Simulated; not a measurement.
System: C4H3BrS.

The calculation's input:

```
crystal:
  periodic: [false, false, false]
  atoms:
    - {symbol: Br, position_ang: [0.106446, 0.300246, 2.732032]}
    - {symbol: C, position_ang: [-0.027919, 0.215713, 0.863020]}
    - {symbol: C, position_ang: [0.491209, -0.861316, 0.104476]}
    - {symbol: C, position_ang: [0.265622, -0.685613, -1.226817]}
    - {symbol: S, position_ang: [-0.565333, 0.769092, -1.542347]}
    - {symbol: C, position_ang: [-0.630028, 1.177645, 0.110969]}
    - {symbol: H, position_ang: [1.000788, -1.711866, 0.534126]}
    - {symbol: H, position_ang: [0.546597, -1.339025, -2.038418]}
    - {symbol: H, position_ang: [-1.098881, 2.088824, 0.445959]}
basis:
  gaussian: {orbitals: def2-TZVPP}
hamiltonian: {xc: pbe0, dispersion: d4}
output: {orbitals: {seedname: orbitals}}
```

Command:

```sh
dft run in.yaml --threads 4 --pin off --events-out ev --progress --plain --max-ram 10444MiB
```

Geometry: PBE0-D4/def2-TZVP.

These are results of an electronic-structure code, RKS PBE0-D4/def2-TZVPP, not measurements.

> What can the converged electron density and electron localisation function tell about the bonding?

C–C (1.36 Å): ρ at the midpoint is about 2.2 e/Å³; the ELF peaks at about 0.90 between the atoms (a covalent bond).
C–S (1.70 Å): ρ at the midpoint is about 1.5 e/Å³; the ELF peaks at about 0.90 between the atoms, as expected for localised, covalent bonding.
C–Br (1.88 Å): the density is about 1.2 e/Å³ at the midpoint; the ELF peaks at about 0.90 between the atoms; localised, covalent bonding.
C–H (1.08 Å): the density is about 2.1 e/Å³ at the midpoint; the ELF climbs to about 1 towards the hydrogen, as it does in any bond to H; an ordinary covalent bond to hydrogen.

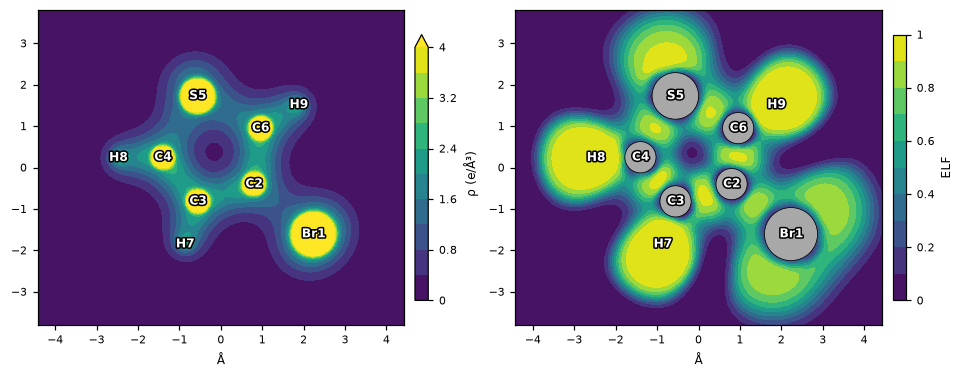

Computed electron density and electron localisation function on the molecular plane, in this order. Grey discs cover the atomic cores in the ELF map. 

Timing: the PBE0-D4/def2-TZVPP single point behind this (9 atoms in its input) needed 4.8 s on 4 threads of Arm Neoverse V1. The host was shared with other jobs. The program was a development build.
